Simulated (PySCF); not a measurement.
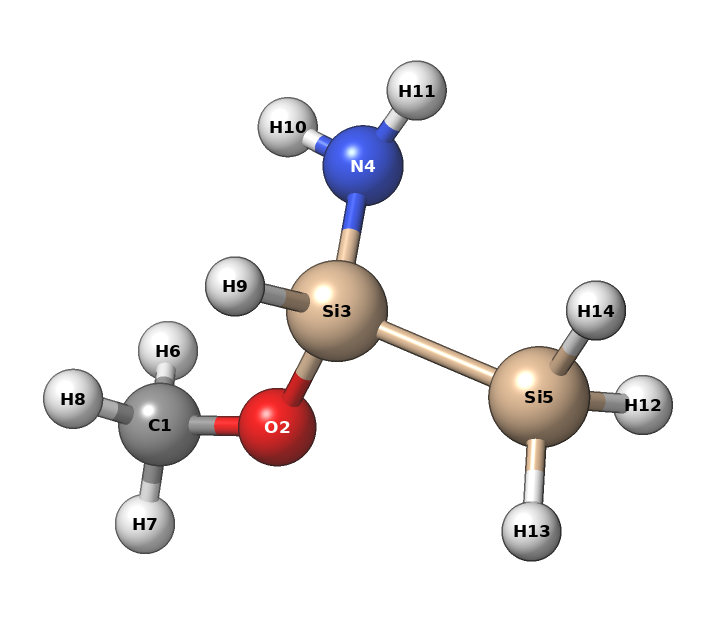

Computed geometry: GFN2-xTB optimisation. No frequency run is at hand to confirm it as a minimum. Properties computed with B3LYP/pcJ-1 indirect spin-spin coupling, non-relativistic, gas phase (PySCF 2.14.0). Isotopes: 13C, 1H, 15N, 17O, 29Si.

Give the spin–spin coupling constants of these pairs, with the number of bonds between them: N4/H10, N4/H11, O2/N4, Si3/H10, N4/Si5, Si5/H9, Si3/H8.

```
    pair  bonds apart  J (Hz)
 N4, H10            1   −76.1
 N4, H11            1   −77.2
  O2, N4            2     0.9
Si3, H10            2     0.9
 N4, Si5            2     9.5
 Si5, H9            2   −39.2
 Si3, H8            3    −2.7
```

The geometry is semi-empirical. Around Si such bond lengths and angles can be off by a tenth of an ångström or more and by several degrees, and values that hang on the shape move with them.

Timing: the B3LYP/pcJ-1 indirect spin-spin coupling run behind this (14 atoms in its input) took 49 s of wall time on one thread of Arm Neoverse V1, with a peak memory of 0.97 GiB. The host was shared with other jobs.
